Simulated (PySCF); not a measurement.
## Ar²⁺: atomic calculation

Ar²⁺, configuration 1s2 2s2 2p6 3s2 3p4, multiplicity 3. Computed at this level: unrestricted LDA, Sapporo-DZP-2012, spin-free X2C-1e, Gaussian nucleus (PySCF).

Input file:
```python
from pyscf import gto, scf, dft, mp, cc
import basis_set_exchange as bse
mol = gto.M(atom="Ar 0 0 0", charge=2, spin=2, symmetry="D2h",
            basis=gto.basis.parse(bse.get_basis("Sapporo-DZP-2012", elements=["Ar"], fmt="nwchem", header=False)),
            nucmod="G")
mf = dft.UKS(mol, xc="LDA,VWN").sfx2c1e()
mf.irrep_nelec = {'Ag': (3, 3), 'B1u': (2, 1), 'B2u': (2, 2), 'B3u': (2, 1)}
mf.kernel()
```

The script is an equivalent of what the driver set up; the driver started from orbitals of its own, so the log can be shorter than this script's would be, and it computed the properties (radii, ⟨L²⟩, response) afterwards. It also set what the script leaves out: ang = 26. It held the occupations shell by shell, which the script's counts by irreducible representation don't always enforce.

Hardware: 1 thread of Arm Neoverse V2, 23 GiB of memory available, shared host.

Launched within a batch (the task file carries these settings):
```bash
OMP_NUM_THREADS=1 python <driver script> TASK.json OUT
```

Log (extracts):
```
damping factor = 0
level_shift factor = 0
DIIS = <class 'pyscf.scf.diis.CDIIS'>
diis_start_cycle = 1
diis_space = 10
diis_damp = 0
SCF conv_tol = 1e-09
SCF conv_tol_grad = None
number electrons alpha = 9  beta = 7
XC functionals = LDA,VWN
    P. A. M. Dirac.,  Math. Proc. Cambridge Philos. Soc. 26, 376 (1930)
    F. Bloch.,  Z. Phys. 57, 545 (1929)
    S. H. Vosko, L. Wilk, and M. Nusair.,  Can. J. Phys. 58, 1200 (1980)
cycle= 1 E= -525.861787070164  delta_E= -0.0113  |g|= 0.0127  |ddm|= 0.0884
cycle= 2 E= -525.861814183444  delta_E= -2.71e-05  |g|= 0.00204  |ddm|= 0.0103
cycle= 3 E= -525.861815012474  delta_E= -8.29e-07  |g|= 0.000241  |ddm|= 0.00201
cycle= 4 E= -525.861815024112  delta_E= -1.16e-08  |g|= 4.87e-05  |ddm|= 0.000244
cycle= 5 E= -525.861815024504  delta_E= -3.92e-10  |g|= 1.41e-06  |ddm|= 3.66e-05
converged SCF energy = -525.861815024504  <S^2> = 2.0012379  2S+1 = 3.0008252
```

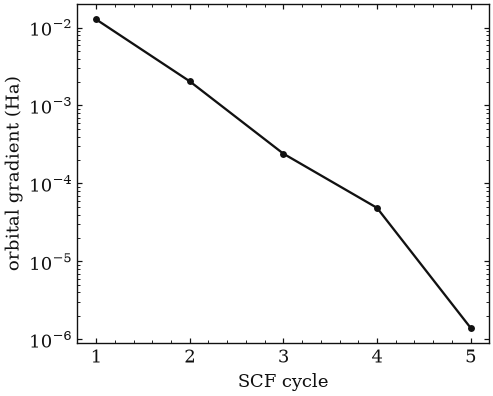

*Convergence: orbital gradient against the SCF cycle.*

The residual falls at every step. It goes from 0.013 to 1.4×10⁻⁶ in 5 steps.

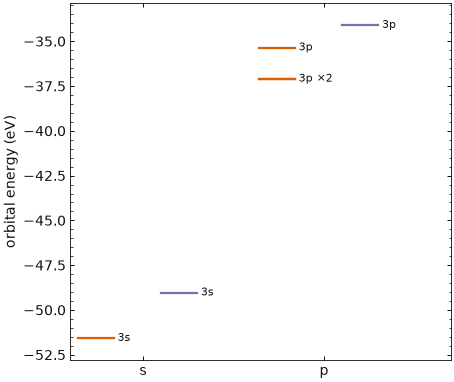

*Orbital energies of the mean field, from the top down to −51.6 eV, by angular momentum, α spin at the left of each column and β at the right; ×n counts the orbitals under one label. Empty levels that the record names by l alone aren't drawn.*

The highest filled orbital is 3p β at −34.1 eV, the lowest empty one p β at −34.2 eV.

What the run reported:

- outcome: converged
- total energy: −525.861815 hartree
- ⟨S²⟩: 2.001
- ⟨L²⟩: 2.01
- SCF iterations: 5

What is odd here:

One thing in this input was made odd on purpose: angular grid far too coarse. The program ran to the end. Its numbers are those of this setting; this run alone doesn't show how far the oddity moves them. The driver held the occupations shell by shell, and empty p levels lie below the filled 3p.

Run time: the PySCF run behind this took 0.03 s of wall time on one thread of Arm Neoverse V2. The machine was shared, so the time is rough. Work shared with other runs, such as the integrals, isn't counted.
